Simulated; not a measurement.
**Single-point calculation, with input and output: Hf**

- system: Hf (P6₃/mmc, 2 atoms in the cell)
- method: DFT, PBEsol, PAW with the program's default frozen-core files, scalar-relativistic, no spin polarisation

It belongs to a series of runs on one base structure; here: volume scaled by 0.92, PAW files, ecut 300. Figures and captions count atoms from 1; the log counts them from 0 in places.

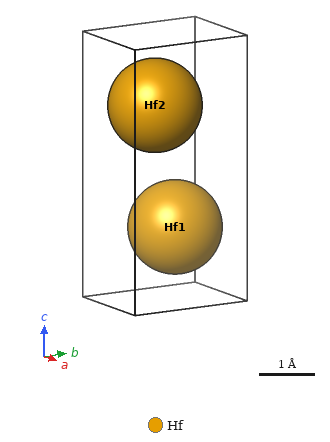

**Figure 1.** The input geometry (spheres-only view of the cell of the calculation, seen slightly off an axis; atoms are numbered from 1 in the order of the input). An atom can appear more than once, as a periodic image.

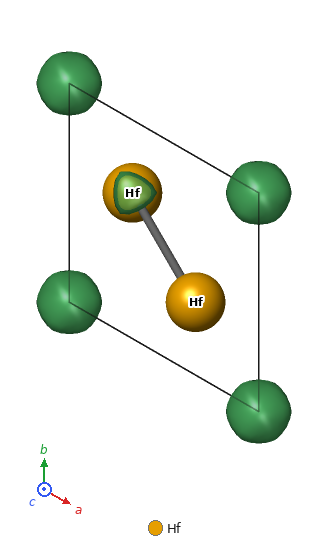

**Figure 2.** Isosurface of the ELF at 0.6 (green), seen along the c axis. Core shells and regions of very low density are left out. Sticks mark near contacts. The outline is the cell set on symmetry axes. Along the contacts the grid gives the following. Hf–Hf (3.01 Å): the ELF is about 0.20 at the midpoint (no localised pair between them). Hf–Hf (3.07 Å): the ELF is about 0.25 at the midpoint; no localised pair between them. In a PAW calculation such maps are meaningful between the atoms, not at the nuclei.

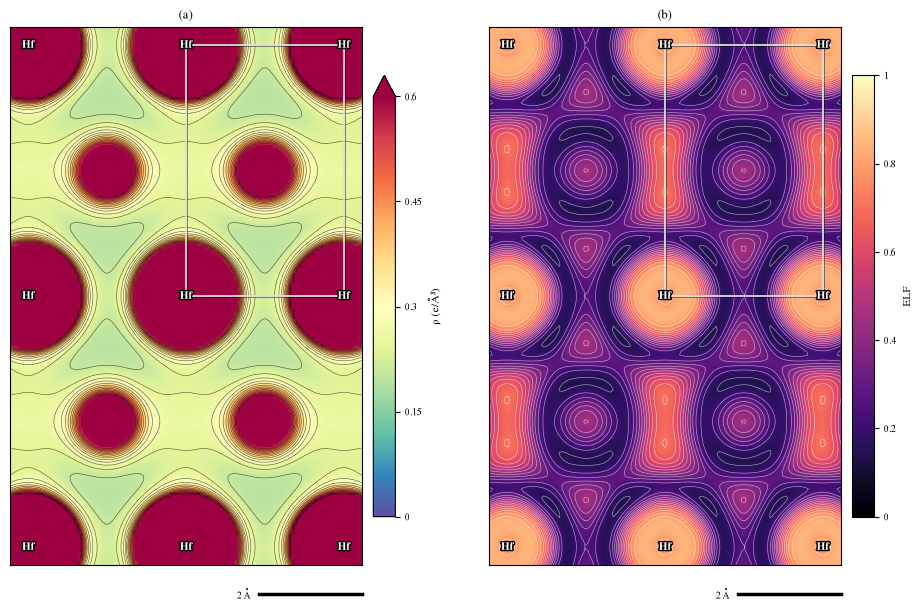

**Figure 3.** (a) valence charge density (pseudo); (b) ELF on the (100) plane of the conventional cell. Hf–Hf (3.07 Å): ρ is about 0.22 e/Å³ halfway; the ELF is about 0.25 at the midpoint; no localised pair between them. Away from the nuclei the density in this plane falls to 0.2 e/Å³ at its lowest.The strong features right at Hf lie inside the PAW spheres (semicore, d or f shells) and say nothing about bonding.

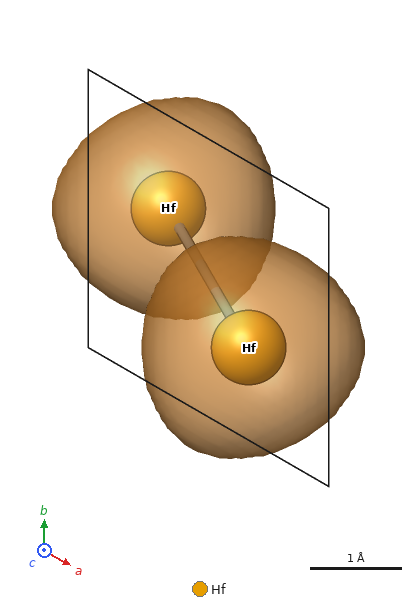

**Figure 4.** Isosurface of the valence charge density (pseudo) at 0.3 e/Å³ (orange), seen along the c axis. Sticks mark near contacts. The outline is the cell set on symmetry axes. At this value the density breaks into separate islands; it holds about 90 % of the electrons treated as valence (semicore included). It is pinched off along the Hf–Hf (3.01 Å) and Hf–Hf (3.07 Å) contacts. On the grid the lowest density along these lines, outside the cores, is 0.22 e/Å³ (Hf–Hf, 3.01 Å) and 0.22 e/Å³ (Hf–Hf, 3.07 Å).

The input that produced these results follows, with the program's output.

### Input
```yaml
crystal:
  lattice:
    - [3.0673537189, 0.0, 0.0]
    - [-1.5336768594, 2.6564062429, 0.0]
    - [0.0, 0.0, 4.8788003385]
  atoms:
    - { symbol: Hf, position: [0.3333333333, 0.6666666667, 0.25] }
    - { symbol: Hf, position: [0.6666666667, 0.3333333333, 0.75] }
kpoints:
  mp_grid: { grid: [15, 15, 9] }
scf:
  occupations: { method: fermi_dirac, width: 0.08 }
hamiltonian:
  xc: pbesol
  pseudopotentials: { kind: paw }
output:
  forces: true
  stress: true
  eigenvalues: true
  write_density: true
  write_potential: true
  elf: true
  volumetric_format: npy
basis:
  ecutwfc: 300
```

Launch command:
```bash
dft run input.yaml --threads 1 --pin off --max-ram 2048MiB --backend cpu --events-out ev --progress --plain --runs-dir out
```

### What the program printed
```
Warning: basis.ecutwfc = 300 eV is below the records' recommended 420 eV, and the density's cutoff is lower with it unless basis.ecutrho_ratio is high enough to keep the records' density cutoff: compare with a run at a higher cutoff
Engine: dft, aarch64-unknown-linux-gnu
Pseudopotentials: kind: paw
Pseudopotential: Hf, paw, valence charge 26, recommended cutoff 420 eV (normal), Hf.paw
Functional definition: PBEsol
  exchange = pbesol_x
  correlation = pbesol_c
Crystal: 2 atoms, lattice volume = 39.753 Å³
Basis set: ecut = 300 eV, 463 PW (Γ), exchange–correlation on 36×36×60 points (8 copies of the dense FFT grid, shifted against one another)
Bands: 32, of which v1, the nominal top of the filled ones, is band 26 counted from 1 (25 counted from 0)
Symmetry: 24 space group operations
Space group: P63/mmc (ITA 194), of the structure as read, at distance tolerance 3.4e-5 Å
k-points: 135 of 2025
Non-local potential: Hf, projectors of the file, l = 0: 3, l = 1: 2, l = 2: 2, l = 3: 3
PAW form: soft (Blöchl's): semilocal exchange-correlation on the pseudo side does not see the compensation charge
PAW frozen core: Hf, regenerated for the run's functional, and the local potential with it (the file was generated under x = pbe(κ = 0.804, μ = 0.2195149727645171), c = pbe(β = 0.06672455060314922))
PAW one-centre angular grid: Hf, 590 points (default); XC on 64 Gauss nodes
Initial density: superposition of atomic densities (neutral atoms: chi_scale 0, normalization atom), corrected by the library's trained network
Initial wavefunctions: pseudopotential atomic-orbital guess
Functional: x = pbesol(κ = 0.804, μ = 0.12345679012345678), c = pbesol(β = 0.046)
SCF iter   1: F=—  HF=-31195.815535 eV  |F-HF|=—  |Δ(HF+E_count)|=         —  Δρ=4.19e-3  dr2=4.24e-3  ethr=1.77e-3  ⟨swp⟩=4.4  Hψ=13989  notcnv=0
preconditioner: auto → Kerker (q_TF=auto, 2.853 Å⁻¹)  [metal: Δε(μ)=0.014 eV  Ē_g=17.615 eV  σ=0.080 eV  W_gap=0.04  n_scr=22 (ndim 8)  ℏωp=40.8 eV  f_vac=0.000  D(μ)=1.38/eV (n_scr^D=8)]
SCF iter   2: F=—  HF=-31195.785562 eV  |F-HF|=—  |Δ(HF+E_count)|=   3.00e-2  Δρ=3.68e-3  dr2=2.45e-3  ethr=8.16e-6  ⟨swp⟩=2.0  Hψ=9049  notcnv=0
SCF iter   3: F=—  HF=-31195.785763 eV  |F-HF|=—  |Δ(HF+E_count)|=   2.01e-4  Δρ=2.13e-3  dr2=8.92e-4  ethr=4.71e-6  ⟨swp⟩=1.0  Hψ=4320  notcnv=0
SCF iter   4: F=—  HF=-31195.785543 eV  |F-HF|=—  |Δ(HF+E_count)|=   2.20e-4  Δρ=1.95e-4  dr2=1.14e-5  ethr=1.72e-6  ⟨swp⟩=2.2  Hψ=5719  notcnv=0
SCF iter   5: F=—  HF=-31195.785601 eV  |F-HF|=—  |Δ(HF+E_count)|=   5.87e-5  Δρ=5.89e-5  dr2=9.52e-7  ethr=2.19e-8  ⟨swp⟩=2.0  Hψ=7829  notcnv=0
SCF iter   6: F=-31195.785601 eV  HF=-31195.785601 eV  |F-HF|=2.27e-8  |Δ(HF+E_count)|=   6.60e-9  Δρ=1.37e-5  dr2=7.72e-8  ethr=1.92e-10  ⟨swp⟩=5.9  Hψ=23791  notcnv=0
SCF 1 converged in 6 iterations: F = -31195.785601 eV  dr2 = 7.72e-8
  greatest PAW one-centre occupation: 0.998 electrons in one spin orbital (limit 2), on the Hf atom at site 1 (counted from 0), in its partial waves of l = 3
SCF converged after 6 iterations
Free energy (F): -31195.785601 eV
Harris-Foulkes:  -31195.785601 eV  (|F-HF|=2.27e-8)
Internal energy: -31195.754191 eV  (E = F + TS)
E sigma→0 (E₀):  -31195.769896 eV
Entropy (-TS):   -0.031410 eV (-15.705 meV/atom)
Fermi energy:    22.441932 eV
--- Per-component energies (eV) ---
  E_band       = 204.777056
  E_kinetic    = 859.390295
  E_local      = -9519.151429  (includes V_loc(G=0)·N_el)
  E_nonlocal   = -2461.128687
  E_hartree    = 4531.471484
  E_xc         = -599.245871
  E_vxc        = -536.758004  (∫ρ·V_xc dr)
  E_paw        = -13632.054945  (= ΣΔE_a)
  E_vpaw       = 2799.472455  (= ΣTr[D̂ρ^β])
  E_aug_tail   = 0.000006  (compensation charges beyond the density's cutoff)
  E_ewald      = -10377.537228
  E_core_change = 2.502183  (= ΣΔE_core)
  E_smearing   = -0.031410  (= −TS)
  E_closure    = -0.000000  (closes the sum)
  Σ components = -31195.785601   (vs F -31195.785601, Δ=0.00e0)
--- Forces (eV/Å), atoms counted from 1 ---
  atom   1  Hf     0.00000000    -0.00000000     0.00000000
  atom   2  Hf    -0.00000000    -0.00000000     0.00000000
  max |Σ_I F_I| component: 3.70e-17 eV/Å
--- Stress (GPa, compression-positive) ---
       10.911071       0.000000       0.000000
        0.000000      10.911071       0.000000
        0.000000       0.000000      11.023278
  P = ⅓ Tr σ = 10.9485 GPa (109.485 kbar)
--- Band table (eV; the first three rows and the last of 135) ---
  k-point 0: bands = ["-39.2559", "-39.1376", "-8.6186", "-7.5362", "-7.5362", "-7.3574", "-7.3574", "-7.3556", "10.4737", "10.5142", "10.5198", "10.5227", "10.5227", "10.5273", "10.5273", "10.5437", "10.5437", "10.5554", "10.5763", "10.5763", "10.6234", "10.6341", "14.6721", "18.3281", "23.5444", "23.6217", "23.6217", "23.8852", "24.5667", "24.5667", "25.3492", "25.3492"]
  k-point 1: bands = ["-39.2524", "-39.1412", "-8.5838", "-7.5315", "-7.5315", "-7.3973", "-7.3631", "-7.3631", "10.4727", "10.5115", "10.5115", "10.5130", "10.5150", "10.5354", "10.5354", "10.5392", "10.5392", "10.5517", "10.5803", "10.5803", "10.6228", "10.6305", "14.8026", "18.2943", "23.3261", "23.5461", "23.5461", "23.7723", "24.4559", "24.4559", "25.5641", "25.5641"]
  k-point 2: bands = ["-39.2422", "-39.1516", "-8.4830", "-7.5164", "-7.5164", "-7.5163", "-7.3790", "-7.3790", "10.4749", "10.5028", "10.5028", "10.5077", "10.5199", "10.5239", "10.5239", "10.5498", "10.5498", "10.5512", "10.5833", "10.5833", "10.6226", "10.6298", "15.1807", "18.1507", "22.8611", "23.4231", "23.4231", "23.4732", "24.1895", "24.1895", "26.0947", "26.0947"]
  k-point 134: bands = ["-39.1259", "-39.1259", "-8.3266", "-8.3266", "-8.0752", "-8.0047", "-7.5625", "-7.5625", "10.5124", "10.5228", "10.5228", "10.5248", "10.5344", "10.5344", "10.5419", "10.5487", "10.5487", "10.5502", "10.5502", "10.5522", "10.6021", "10.6021", "20.4464", "20.4464", "20.7070", "20.8986", "22.4035", "22.4035", "24.9351", "25.4386", "28.2126", "28.2126"]
```

### File rho_z.tsv
```
# z_ang	rho[e/angstrom^3]
# format = dft-planar-average/11
# lattice	3.067353719	-0.000000000	0.000000000
# lattice	-1.533676859	2.656406243	0.000000000
# lattice	0.000000000	0.000000000	4.878800338
# sites	2
# site	72	0.000000000	1.770937495	1.219700085
# site	72	1.533676859	0.885468748	3.659100254
0.000000	2.221742e-1
0.162627	2.392653e-1
0.325253	3.138513e-1
0.487880	5.220150e-1
0.650507	9.788795e-1
0.813133	1.739082e0
0.975760	2.636899e0
1.138387	3.269467e0
1.301013	3.269467e0
1.463640	2.636899e0
1.626267	1.739082e0
1.788893	9.788795e-1
1.951520	5.220150e-1
2.114147	3.138513e-1
2.276773	2.392653e-1
2.439400	2.221742e-1
2.602027	2.392653e-1
2.764654	3.138513e-1
2.927280	5.220150e-1
3.089907	9.788795e-1
3.252534	1.739082e0
3.415160	2.636899e0
3.577787	3.269467e0
3.740414	3.269467e0
3.903040	2.636899e0
4.065667	1.739082e0
4.228294	9.788795e-1
4.390920	5.220150e-1
4.553547	3.138513e-1
4.716174	2.392653e-1
```

### Key numbers

| quantity | value |
| --- | --- |
| outcome | converged |
| space group (tolerance 0.01 Å) | P6₃/mmc (194) |
| electrons treated | 52 |
| free energy | −31195.7856 eV |
| Fermi energy | 22.442 eV |
| pressure | 10.95 GPa |
| largest force (length of the vector) | under 0.001 eV/Å |
| hardware | 1 thread of Arm Neoverse V1, 112 GiB of memory available, shared host |
| wall time | 7.4 s |
| peak memory | 0.36 GiB |

### Notes

The program warns: the cutoff is below the recommended one. Spin–orbit coupling is left out, which matters for Hf.
